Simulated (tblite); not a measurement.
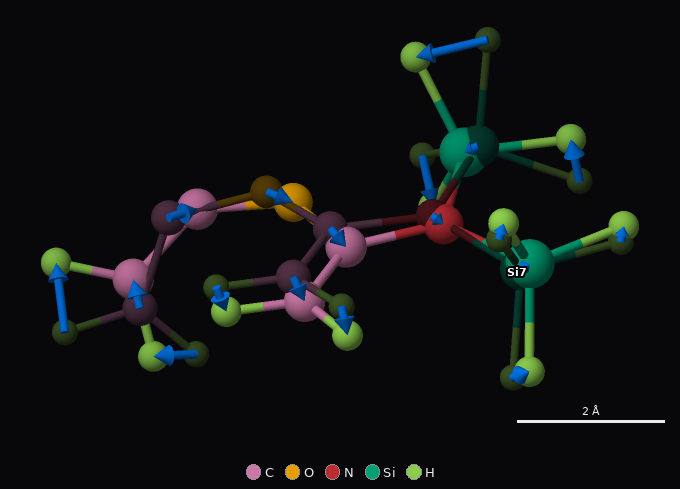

This is a relaxation of C4H10NOSi2 (multiplicity 2). The starting structure is drawn faded, the final one solid; blue arrows show the displacements, at their true length. The two geometries are superimposed by the best rigid fit.

Style: ball-and-stick. Shown from a free direction.

Method: GFN2-xTB geometry optimisation, gas phase (tblite 0.8.0). 

> What did the optimiser do to the structure, and how much energy did it gain?

The largest move after the best rigid fit is that of an H atom, 1.03 Å. By element the largest moves are H 1.03 Å, C 0.50 Å, O 0.39 Å, Si 0.21 Å, N 0.19 Å. Some distances before and after: O–Si 2.991 → 2.496 Å, C–O 1.392 → 1.318 Å, N–Si 1.802 → 1.742 Å, C–C 1.358 → 1.306 Å. Bond angles that change, for instance: C–C–O 117.6° → 136.8°, O–C–N 119.5° → 108.7°, C–O–C 114.3° → 125.1°. Among other motions, groups turn about N–Si by about 25°, C–O by about 25°. After 138 geometry steps the energy has fallen by 0.826 eV.

The GFN2-xTB geometry optimisation behind this (18 atoms in its input) needed 0.99 s (wall time) on one thread of Arm Neoverse V2, with a peak memory of 0.18 GiB. The host was shared, so the time is rough.
